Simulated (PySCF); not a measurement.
**NMR shielding calculation of C6H5FO2**

System: C6H5FO2.
Method: GIAO PBE0/pcSseg-1 NMR shielding, non-relativistic, IEF-PCM cyclohexane (PySCF 2.14.0).

The geometry comes from this level: GFN2-xTB. It belongs to a series of runs on one base structure; here: solvent cyclohexane; PBE0/pcSseg-1; grid level 4. Figures and captions count atoms from 1; the log counts them from 0 in places.

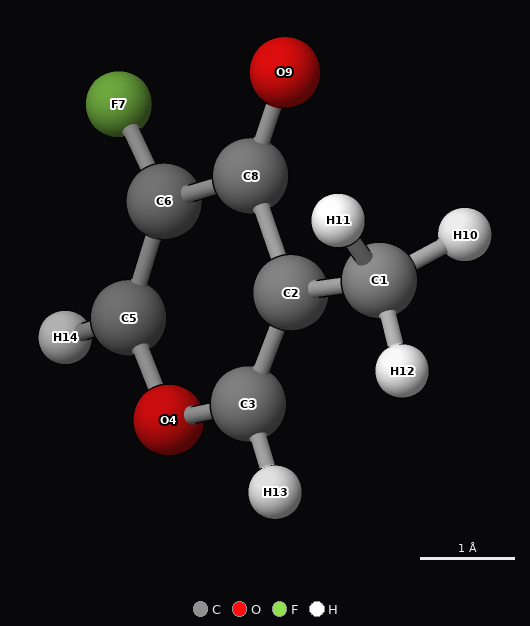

*The structure as given in the input (ball-and-stick view, seen at a tilt; atoms are numbered from 1 in the order of the input).*

Bond lengths as drawn: C–C 1.35 to 1.49 Å, C–F 1.34 Å, C–H 1.08 to 1.09 Å and C–O 1.21 to 1.35 Å.

The input:
```
{"job": {"kind": "nmr", "xc": "PBE0", "basis": "pcSseg-1", "solvent": "cyclohexane", "pop": true, "grid": 4}, "charge": 0, "multiplicity": 1}
C      2.062641     0.352663    -0.019255
C      0.620099    -0.027691    -0.020130
C      0.202283    -1.301232    -0.139594
O     -1.083662    -1.695607    -0.146696
C     -2.021735    -0.752514    -0.027307
C     -1.730502     0.556456     0.101121
F     -2.743069     1.431001     0.215312
C     -0.355184     1.067549     0.119461
O     -0.052413     2.238448     0.232763
H      2.258450     1.033482    -0.846198
H      2.292194     0.893396     0.897482
H      2.704831    -0.518922    -0.101623
H      0.876490    -2.139896    -0.243375
H     -3.031101    -1.137606    -0.044128
```

The first line tells a small driver script what to run in PySCF; the rest is the geometry in Å.

Command:
```bash
OMP_NUM_THREADS=1 python <driver script> task.json out
```

The program's output:
```
coarse grid: 12880 points
cycle   1  E = -481.0789683637  dE =  1.827e+00  |g| = 9.496e-01  |ddm| = 3.663e+00
cycle   2  E = -480.4762965982  dE =  6.027e-01  |g| = 1.948e+00  |ddm| = 3.839e+00
cycle   3  E = -481.2430225333  dE = -7.667e-01  |g| = 2.301e-01  |ddm| = 3.126e+00
cycle   4  E = -481.2507952669  dE = -7.773e-03  |g| = 1.333e-01  |ddm| = 3.145e-01
cycle   5  E = -481.2538524809  dE = -3.057e-03  |g| = 3.229e-02  |ddm| = 1.214e-01
cycle   6  E = -481.2540549976  dE = -2.025e-04  |g| = 1.345e-02  |ddm| = 3.643e-02
cycle   7  E = -481.2540982253  dE = -4.323e-05  |g| = 3.284e-03  |ddm| = 1.303e-02
cycle   8  E = -481.2541002435  dE = -2.018e-06  |g| = 9.307e-04  |ddm| = 3.138e-03
final grid: 335544 points
cycle   9  E = -481.3338657510  dE = -2.118e-05  |g| = 1.434e-02  |ddm| = 3.839e-02
cycle  10  E = -481.3337778964  dE =  8.785e-05  |g| = 2.617e-02  |ddm| = 3.714e-02
cycle  11  E = -481.3339034083  dE = -1.255e-04  |g| = 2.570e-03  |ddm| = 2.676e-02
cycle  12  E = -481.3339046445  dE = -1.236e-06  |g| = 4.770e-04  |ddm| = 2.392e-03
cycle  13  E = -481.3339046767  dE = -3.220e-08  |g| = 2.009e-04  |ddm| = 4.978e-04
cycle  14  E = -481.3339046842  dE = -7.532e-09  |g| = 7.642e-05  |ddm| = 2.508e-04
cycle  15  E = -481.3339046856  dE = -1.427e-09  |g| = 1.411e-05  |ddm| = 8.377e-05
cycle  16  E = -481.3339046857  dE = -4.525e-11  |g| = 4.492e-06  |ddm| = 1.558e-05
```

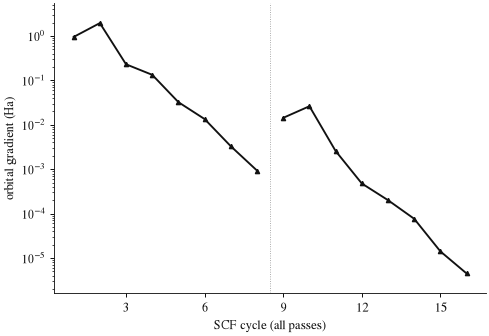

*Convergence of the self-consistent field: orbital gradient against the SCF cycle. The dotted line marks the change from a coarse to the final integration grid.*

The first 8 cycles use a coarse grid, the final grid takes over at cycle 9, and the field converges after 16 cycles in all.

```
converged SCF energy = -481.3339046857

GIAO shielding tensors (ppm)
atom      isotropic    diamagn.    paramagn.     s11        s22        s33       span
  0 C      172.513     243.813     -71.300    162.385    171.357    183.797     21.412
  1 C       48.748     270.349    -221.601    -37.698     34.071    149.872    187.569
  2 C       30.433     251.192    -220.759    -65.011     55.586    100.723    165.734
  3 O      116.117     395.580    -279.463    -24.201     39.009    333.544    357.746
  4 C       36.258     253.507    -217.249    -51.409     49.802    110.382    161.792
  5 C       23.167     257.704    -234.537    -48.056     26.441     91.117    139.173
  6 F      344.216     471.653    -127.437    281.747    332.817    418.085    136.338
  7 C       13.112     244.319    -231.207    -75.495      7.180    107.651    183.147
  8 O     -152.818     398.920    -551.737   -657.486   -234.107    433.141   1090.627
  9 H       29.415      28.437       0.979     25.371     27.235     35.640     10.269
 10 H       29.373      28.501       0.872     25.271     27.353     35.494     10.223
 11 H       30.014      29.264       0.750     25.393     28.926     35.722     10.330
 12 H       23.816      31.147      -7.331     19.825     23.859     27.763      7.938
 13 H       23.372      27.708      -4.336     20.241     23.101     26.774      6.534
```

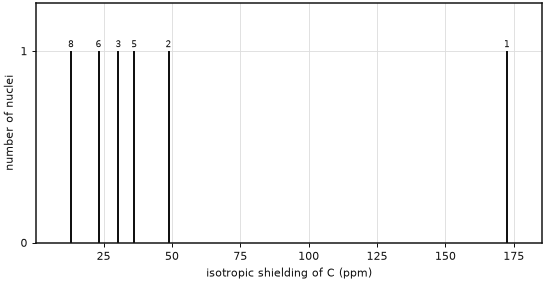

*Isotropic shieldings of the carbon nuclei in this fixed geometry, labelled by atom number; shielding grows to the right, so chemical shift grows to the left.*

The least shielded is C8 (13.1 ppm), the most shielded C1 (172.5 ppm).

Summary:

| quantity | value |
| --- | --- |
| outcome | converged |
| total energy | −481.333905 hartree |
| HOMO | −7.38 eV |
| LUMO | −1.39 eV |
| dipole moment | 4.98 D |
| isotropic shielding, C | 13.1 to 172.5 ppm |
| isotropic shielding, O | −152.8 to 116.1 ppm |
| isotropic shielding, F | 344.2 ppm |
| isotropic shielding, H | 23.4 to 30.0 ppm |
| hardware | 1 CPU thread, shared host |
| wall time | 69 s |
| peak memory | 0.93 GiB |

Notes:

Settings chosen away from the usual ones: solvent cyclohexane; PBE0/pcSseg-1; grid level 4.

Hardware used: one thread of Arm Neoverse N1. The machine was shared with other jobs.
